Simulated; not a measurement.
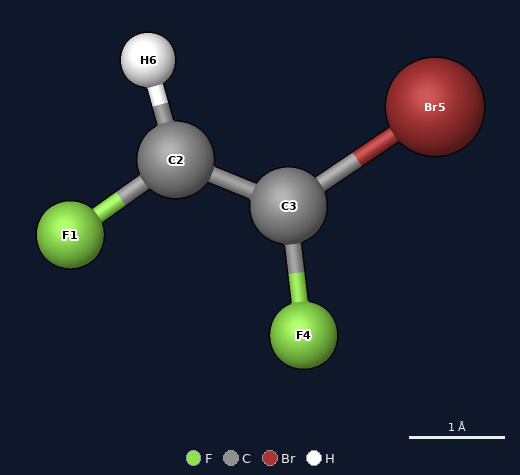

C$_{2}$HBrF$_{2}$, before the relaxation. A ball-and-stick model, seen at a tilt.

The run was meant to prepare an end point of a later path (torsion) calculation, from a guessed geometry; whether the relaxed structure still is that end point isn't judged here.

Method: RKS r2SCANh/def2-SVP.

Input file:
```yaml
crystal:
  periodic: [false, false, false]
  atoms:
    - { symbol: F, position_ang: [0.2992, -1.1057, 1.4454] }
    - { symbol: C, position_ang: [0.0331, 0.0059, 0.7054] }
    - { symbol: C, position_ang: [0.0021, -0.0151, -0.5771] }
    - { symbol: F, position_ang: [0.2919, -1.1888, -1.228] }
    - { symbol: Br, position_ang: [-0.3922, 1.4688, -1.6284] }
    - { symbol: H, position_ang: [-0.1993, 0.8438, 1.3628] }
basis:
  gaussian: { orbitals: def2-SVP }
hamiltonian:
  xc: r2scanh
relax:
  f_tol: 0.015
  max_steps: 40
```

Launched with:
```bash
dft run input.yaml --threads 2 --pin off --max-ram 3072MiB --backend cpu --events-out ev --progress --plain --runs-dir out
```

### Predict the outcome.

After 5 geometry steps the energy has fallen by 0.199 eV. The largest force component goes from 4.7 to 0.011 eV/Å. The largest move after the best rigid fit is that of F4, 0.057 Å. By element the largest moves are F 0.057 Å, C 0.055 Å, H 0.043 Å, Br 0.020 Å. Among the contacts that change: C3–F4 1.373 → 1.318 Å, C2–C3 1.283 → 1.335 Å, F1–C2 1.362 → 1.328 Å, C3–Br5 1.861 → 1.870 Å. Among the angles between lasting bonds that change: F1–C2–H6 110.0° → 115.9°, C3–C2–H6 127.6° → 123.5°, C2–C3–F4 118.9° → 122.4°. The run took 22 s on 2 threads of Intel(R) Xeon(R) Platinum 8259CL CPU @ 2.50GHz (Skylake/Cascade Lake) (shared host), peak memory 0.23 GiB.

Final geometry:

```xyz
6

F     0.3076   -1.1080    1.4543
C     0.0201   -0.0174    0.7538
C     0.0112   -0.0496   -0.5803
F     0.2819   -1.1447   -1.2622
Br   -0.3853    1.4519   -1.6215
H    -0.2007    0.8767    1.3359
```

The end point in the same view:

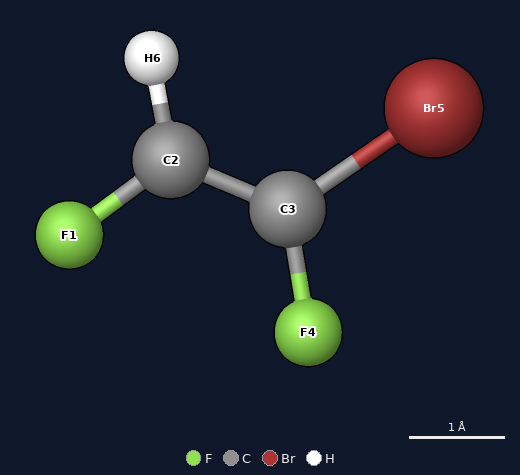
